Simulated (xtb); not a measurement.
## Run report: B$_{2}$H$_{4}$ (charge −1), geometry relaxation (part 2 of 2)

Continued. System: B$_{2}$H$_{4}$, charge −1, multiplicity 2, SMILES B[BH2-]. Method: GFN2-xTB, ALPB solvent thf (xtb 6.7.1). The starting geometry was optimised with GFN2-xTB.

Geometry of the input (Å):
```
B  -0.1718  -0.7725  -0.0259
B  0.1718  0.7724  0.0258
H  -0.5780  -1.4386  0.9229
H  -0.0733  -1.4860  -1.0209
H  0.5779  1.4387  -0.9228
H  0.0734  1.4860  1.0208
```

Output, continued
```
 iter      E             dE          RMSdq      gap      omega  full diag
   1     -4.7456116 -0.474561E+01  0.782E-02    3.94       0.0  T
   2     -4.7456120 -0.343194E-06  0.472E-02    3.94       1.0  T
   3     -4.7456120 -0.587193E-07  0.482E-03    3.94       8.5  T
   4     -4.7456121 -0.504115E-08  0.135E-03    3.94      30.3  T
   5     -4.7456121  0.254021E-09  0.260E-04    3.94     157.3  T
   6     -4.7456121 -0.342299E-09  0.117E-04    3.94     349.4  T
     SCC iter.                  ...        0 min,  0.001 sec
     gradient                   ...        0 min,  0.001 sec
 * total energy  :    -4.7045826 Eh     change       -0.8383020E-04 Eh
   gradient norm :     0.0015812 Eh/α   predicted    -0.6361738E-04 ( -24.11%)
   displ. norm   :     0.0212771 α      lambda       -0.2052036E-04
   maximum displ.:     0.0206642 α      in ANC's #3, #2, #8, ...

........................................................................
.............................. CYCLE    6 ..............................
........................................................................

 iter      E             dE          RMSdq      gap      omega  full diag
   1     -4.7457707 -0.474577E+01  0.574E-02    3.94       0.0  T
   2     -4.7457708 -0.109010E-06  0.354E-02    3.94       1.2  T
   3     -4.7457709 -0.365091E-07  0.228E-03    3.94      17.9  T
   4     -4.7457709 -0.911321E-09  0.979E-04    3.94      41.7  T
   5     -4.7457709  0.330297E-08  0.756E-04    3.94      54.0  T
     SCC iter.                  ...        0 min,  0.001 sec
     gradient                   ...        0 min,  0.001 sec
 * total energy  :    -4.7045902 Eh     change       -0.7600625E-05 Eh
   gradient norm :     0.0007764 Eh/α   predicted    -0.1026275E-04 (  35.03%)
   displ. norm   :     0.0103479 α      lambda       -0.3733929E-05
   maximum displ.:     0.0078667 α      in ANC's #2, #3, #8, ...

........................................................................
.............................. CYCLE    7 ..............................
........................................................................

 iter      E             dE          RMSdq      gap      omega  full diag
   1     -4.7457429 -0.474574E+01  0.472E-02    3.94       0.0  T
   2     -4.7457429 -0.183983E-07  0.294E-02    3.94       1.4  T
   3     -4.7457429 -0.795309E-08  0.929E-04    3.94      44.0  T
   4     -4.7457429  0.976676E-09  0.637E-04    3.94      64.1  T
     SCC iter.                  ...        0 min,  0.001 sec
     gradient                   ...        0 min,  0.001 sec
 * total energy  :    -4.7045923 Eh     change       -0.2154788E-05 Eh
   gradient norm :     0.0001948 Eh/α   predicted    -0.1866910E-05 ( -13.36%)
   displ. norm   :     0.0162596 α      lambda       -0.2064169E-05
   maximum displ.:     0.0156305 α      in ANC's #2, #3, #8, ...

   *** GEOMETRY OPTIMIZATION CONVERGED AFTER 7 ITERATIONS ***

------------------------------------------------------------------------
 total energy gain   :        -0.0001432 Eh       -0.0898 kcal/mol
 total RMSD          :         0.0148294 a0        0.0078 Å
 total power (kW/mol):        -0.0537039 (step)  -17.9603 (real)
------------------------------------------------------------------------

 ANCopt (total)                0 d,  0 h,  0 min,  0.021 sec
 optimizer setup                ...        0 min,  0.000 sec (  0.520%)
 model hessian                  ...        0 min,  0.000 sec (  1.024%)
 ANC generation                 ...        0 min,  0.000 sec (  0.645%)
 coordinate transformation      ...        0 min,  0.000 sec (  0.300%)
 single point calculation       ...        0 min,  0.019 sec ( 88.794%)
 optimization log               ...        0 min,  0.001 sec (  2.742%)
 hessian update                 ...        0 min,  0.000 sec (  0.242%)
 rational function              ...        0 min,  0.001 sec (  3.282%)

================
 final structure:
================
6
 xtb: 6.7.1
B           -0.16976828739814       -0.76999621733759       -0.02535034462313
B            0.17280865661482        0.76929436347537        0.02615704795129
H           -0.58155276312442       -1.44110884591130        0.93112512276986
H           -0.07245675002492       -1.48872344150381       -1.02963573078956
H            0.58003878907764        1.44145878364262       -0.93152391384390
H            0.07094035485501        1.48907635763470        1.02922981853545

 Bond Distances (Angstroems)
 ---------------------------
B1-B2=1.5778         B1-H3=1.2389         B1-H4=1.2388         B2-B1=1.5778         B2-H5=1.2389         B2-H6=1.2388
H3-B1=1.2389         H4-B1=1.2388         H5-B2=1.2389         H6-B2=1.2388
 B  H  Rav=1.2388 sigma=0.0000  Rmin=1.2388  Rmax=1.2389     4
 B  B  Rav=1.5778 sigma=0.0000  Rmin=1.5778  Rmax=1.5778     1

 selected bond angles (degree)
 --------------------
H3-B1-B2=125.13                H4-B1-B2=125.13                H4-B1-H3=109.74                H5-B2-B1=125.13
H6-B2-B1=125.13                H6-B2-H5=109.74

 selected dihedral angles (degree)
 ---------------------------------
H5-B2-B1-H3=180.27            H5-B2-B1-H4=  0.00            H6-B2-B1-H3=  0.00            H6-B2-B1-H4=179.73
           -------------------------------------------------
          |                Final Singlepoint                |
           -------------------------------------------------

          ...................................................
          :                      SETUP                      :
          :.................................................:
          :  # basis functions                  12          :
          :  # atomic orbitals                  12          :
          :  # shells                            8          :
          :  # electrons                        11          :
          :  max. iterations                   250          :
          :  Hamiltonian                  GFN2-xTB          :
          :  restarted?                      false          :
          :  GBSA solvation                   true          :
          :  PC potential                    false          :
          :  electronic temp.          300.0000000     K    :
          :  accuracy                    1.0000000          :
          :  -> integral cutoff          0.2500000E+02      :
          :  -> integral neglect         0.1000000E-07      :
          :  -> SCF convergence          0.1000000E-05 Eh   :
          :  -> wf. convergence          0.1000000E-03 e    :
          :  Broyden damping             0.4000000          :
          :  net charge                         -1          :
          :  unpaired electrons                  1          :
          ...................................................

 iter      E             dE          RMSdq      gap      omega  full diag
   1     -4.7457429 -0.474574E+01  0.347E-04    3.94       0.0  T
   2     -4.7457429  0.160929E-09  0.307E-04    3.94     132.8  T
   3     -4.7457429 -0.501898E-09  0.135E-04    3.94     302.1  T

   *** convergence criteria satisfied after 3 iterations ***

         #    Occupation            Energy/Eh            Energy/eV
      -------------------------------------------------------------
         1        2.0000           -0.4185935             -11.3905
         2        2.0000           -0.4016481             -10.9294
         3        2.0000           -0.3613233              -9.8321
         4        2.0000           -0.3389604              -9.2236
         5        2.0000           -0.2839091              -7.7256
         6        1.0000           -0.1974995              -5.3742 (HOMO)
         7                         -0.0526547              -1.4328 (LUMO)
         8                          0.1777456               4.8367
         9                          0.3434913               9.3469
        10                          0.3608357               9.8188
        11                          0.4368133              11.8863
        12                          0.6529522              17.7677
      -------------------------------------------------------------
                  HL-Gap            0.1448448 Eh            3.9414 eV
             Fermi-level           -0.1828907 Eh           -4.9767 eV

 SCC (total)                   0 d,  0 h,  0 min,  0.003 sec
 SCC setup                      ...        0 min,  0.001 sec ( 21.140%)
 Dispersion                     ...        0 min,  0.000 sec (  1.310%)
 classical contributions        ...        0 min,  0.000 sec (  0.473%)
 integral evaluation            ...        0 min,  0.000 sec ( 13.135%)
 iterations                     ...        0 min,  0.001 sec ( 21.820%)
 molecular gradient             ...        0 min,  0.001 sec ( 36.083%)
 printout                       ...        0 min,  0.000 sec (  5.001%)

         :::::::::::::::::::::::::::::::::::::::::::::::::::::
         ::                     SUMMARY                     ::
         :::::::::::::::::::::::::::::::::::::::::::::::::::::
         :: total energy              -4.704592346000 Eh    ::
         :: total w/o Gsasa/hb        -4.683276386599 Eh    ::
         :: gradient norm              0.000194296635 Eh/a0 ::
         :: HOMO-LUMO gap              3.941426570026 eV    ::
         ::.................................................::
         :: SCC energy                -4.745742806215 Eh    ::
         :: -> isotropic ES            0.170992357877 Eh    ::
         :: -> anisotropic ES          0.019628198716 Eh    ::
         :: -> anisotropic XC          0.000458334063 Eh    ::
         :: -> dispersion             -0.004508171019 Eh    ::
         :: -> Gsolv                  -0.099930555485 Eh    ::
         ::    -> Gelec               -0.078614596084 Eh    ::
         ::    -> Gsasa               -0.009415385599 Eh    ::
         ::    -> Ghb                 -0.017225389247 Eh    ::
         ::    -> Gshift               0.005324815444 Eh    ::
         :: repulsion energy           0.041150460216 Eh    ::
         :: add. restraining           0.000000000000 Eh    ::
         :: total charge              -1.000000000000 e     ::
         :::::::::::::::::::::::::::::::::::::::::::::::::::::

           -------------------------------------------------
          |                Property Printout                |
           -------------------------------------------------

    * Orbital Energies and Occupations

         #    Occupation            Energy/Eh            Energy/eV
      -------------------------------------------------------------
         1        2.0000           -0.4185935             -11.3905
         2        2.0000           -0.4016481             -10.9294
         3        2.0000           -0.3613233              -9.8321
         4        2.0000           -0.3389604              -9.2236
         5        2.0000           -0.2839091              -7.7256
         6        1.0000           -0.1974995              -5.3742 (HOMO)
         7                         -0.0526547              -1.4328 (LUMO)
         8                          0.1777456               4.8367
         9                          0.3434913               9.3469
        10                          0.3608357               9.8188
        11                          0.4368133              11.8863
        12                          0.6529522              17.7677
      -------------------------------------------------------------
                  HL-Gap            0.1448448 Eh            3.9414 eV
             Fermi-level           -0.1828907 Eh           -4.9767 eV

     #   Z          covCN         q      C6AA      α(0)
     1   5 B        2.777     0.155    18.963     7.282
     2   5 B        2.777     0.155    18.963     7.282
     3   1 H        0.901    -0.328    28.028     8.283
     4   1 H        0.901    -0.327    28.018     8.282
     5   1 H        0.901    -0.328    28.028     8.283
     6   1 H        0.901    -0.327    28.017     8.282

 Mol. C6AA /au·bohr⁶  :        892.472049
 Mol. C8AA /au·bohr⁸  :      16524.561698
 Mol. α(0) /au        :         47.692693

Wiberg/Mayer (AO) data.
largest (>0.10) Wiberg bond orders for each atom

 ---------------------------------------------------------------------------
     #   Z sym  total        # sym  WBO       # sym  WBO       # sym  WBO
 ---------------------------------------------------------------------------
     1   5 B    3.273 --     2 B    1.501     4 H    0.883     3 H    0.883
     2   5 B    3.273 --     1 B    1.501     6 H    0.883     5 H    0.883
     3   1 H    0.893 --     1 B    0.883
     4   1 H    0.893 --     1 B    0.883
     5   1 H    0.893 --     2 B    0.883
     6   1 H    0.893 --     2 B    0.883
 ---------------------------------------------------------------------------

Topologies differ in total number of bonds
Writing topology from bond orders to xtbtopo.mol

molecular dipole:
                 x           y           z       tot (Debye)
 q only:        0.003      -0.001       0.001
   full:        0.002      -0.000       0.000       0.005
molecular quadrupole (traceless):
                xx          xy          yy          xz          yz          zz
 q only:        6.179      -3.093      -6.751       1.646      -0.634       0.572
  q+dip:        4.126      -2.043      -4.406       1.127      -0.423       0.279
   full:        5.788      -2.756      -5.696       1.713      -0.590      -0.092

           -------------------------------------------------
          |                Geometry Summary                 |
           -------------------------------------------------

      molecular mass/u    :       25.6538191
   center of mass at/Å    :        0.0011622      -0.0002682       0.0003083
  moments of inertia/u·Å² :        0.4138642E+01   0.2254965E+02   0.2668825E+02
rotational constants/cm⁻¹ :        0.4073228E+01   0.7475786E+00   0.6316500E+00

 * 1 selected distances

     #   Z          #   Z                                           value/Å
     1   5 B        2   5 B                                       1.5777921 (max)

 * 1 distinct bonds (by element types)

   Z      Z             #   av. dist./Å        max./Å        min./Å
   5 B    5 B           1     1.5777921     1.5777921     1.5777921

optimized geometry written to: xtbopt.xyz

           -------------------------------------------------
          | TOTAL ENERGY               -4.704592346000 Eh   |
          | GRADIENT NORM               0.000194296635 Eh/α |
          | HOMO-LUMO GAP               3.941426570026 eV   |
           -------------------------------------------------

------------------------------------------------------------------------
------------------------------------------------------------------------
 total:
 *  cpu-time:     0 d,  0 h,  0 min,  0.051 sec
 * ratio c/w:     0.739 speedup
 SCF:
 *  cpu-time:     0 d,  0 h,  0 min,  0.005 sec
 * ratio c/w:     0.999 speedup
 ANC optimizer:
 *  cpu-time:     0 d,  0 h,  0 min,  0.025 sec
 * ratio c/w:     1.000 speedup
```

File xtbopt.xyz
```
6
 energy: -4.704592346000 gnorm: 0.000194296635 xtb: 6.7.1
B           -0.16976828739814       -0.76999621733759       -0.02535034462313
B            0.17280865661482        0.76929436347537        0.02615704795129
H           -0.58155276312442       -1.44110884591130        0.93112512276986
H           -0.07245675002492       -1.48872344150381       -1.02963573078956
H            0.58003878907764        1.44145878364262       -0.93152391384390
H            0.07094035485501        1.48907635763470        1.02922981853545
```

Trajectory as extended XYZ (Å, eV, eV/Å), 7 frames, from step=0 to step=6
```
6
Properties=species:S:1:pos:R:3 step=0 energy=-128.01458
B    -0.1718   -0.7725   -0.0259
B     0.1718    0.7724    0.0258
H    -0.5780   -1.4386    0.9229
H    -0.0733   -1.4860   -1.0209
H     0.5779    1.4387   -0.9228
H     0.0734    1.4860    1.0208
6
Properties=species:S:1:pos:R:3 step=1 energy=-128.01784
B    -0.1722   -0.7706   -0.0260
B     0.1723    0.7706    0.0260
H    -0.5794   -1.4374    0.9302
H    -0.0710   -1.4850   -1.0280
H     0.5794    1.4374   -0.9303
H     0.0709    1.4850    1.0280
6
Properties=species:S:1:pos:R:3 step=2 energy=-128.01831
B    -0.1678   -0.7705   -0.0248
B     0.1676    0.7706    0.0248
H    -0.5818   -1.4419    0.9309
H    -0.0729   -1.4895   -1.0295
H     0.5820    1.4419   -0.9308
H     0.0730    1.4895    1.0295
6
Properties=species:S:1:pos:R:3 step=3 energy=-128.01593
B    -0.1839   -0.7659   -0.0291
B     0.1842    0.7658    0.0292
H    -0.5783   -1.4463    0.9324
H    -0.0690   -1.4939   -1.0290
H     0.5781    1.4463   -0.9324
H     0.0689    1.4940    1.0289
6
Properties=species:S:1:pos:R:3 step=4 energy=-128.01821
B    -0.1756   -0.7684   -0.0269
B     0.1760    0.7683    0.0270
H    -0.5798   -1.4424    0.9318
H    -0.0707   -1.4900   -1.0293
H     0.5796    1.4424   -0.9318
H     0.0705    1.4900    1.0292
6
Properties=species:S:1:pos:R:3 step=5 energy=-128.01842
B    -0.1699   -0.7701   -0.0254
B     0.1684    0.7704    0.0250
H    -0.5810   -1.4411    0.9311
H    -0.0720   -1.4887   -1.0293
H     0.5817    1.4410   -0.9309
H     0.0727    1.4886    1.0295
6
Properties=species:S:1:pos:R:3 step=6 energy=-128.01848
B    -0.1698   -0.7700   -0.0254
B     0.1728    0.7693    0.0262
H    -0.5816   -1.4411    0.9311
H    -0.0725   -1.4887   -1.0296
H     0.5800    1.4415   -0.9315
H     0.0709    1.4891    1.0292
```

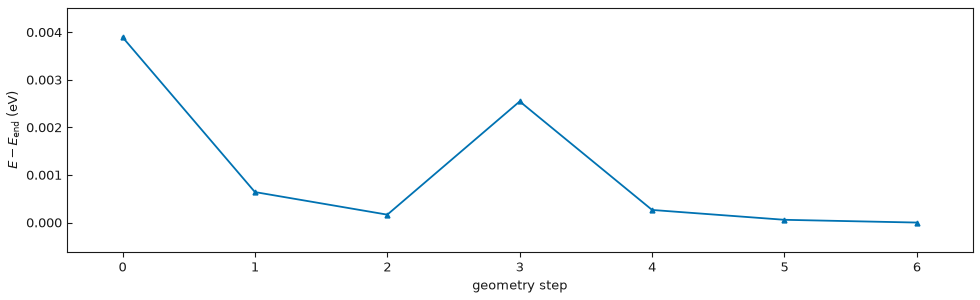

Fig. 1: Progress of the relaxation, step by step (steps are counted from 0). Over 6 geometry steps the energy falls by 0.004 eV. The largest moves after the best rigid fit, 0.009 Å, are those of H3, H4, H5 and H6. By element the largest moves are H 0.009 Å, B 0.003 Å. Among the contacts that change: B1–H3 1.228 → 1.239 Å, B1–B2 1.583 → 1.578 Å. (Atoms are counted from 1 in the order of the input.)

Results in brief

```tsv
quantity	value
outcome	converged
electrons treated	11
total energy	−4.704592 hartree
dispersion energy	−0.004508 hartree
solvation energy	−0.099931 hartree
basis functions	12
peak memory	0.071 GiB
```

Settings noted for this run: method = gfn2-xtb; task = optimise; x = {"surface_grid": "tight"}; geo = {"prev": "A"}; sm = ALPB; solvent = thf. Also noted for this run: no spin polarisation: high-spin states lie too high.
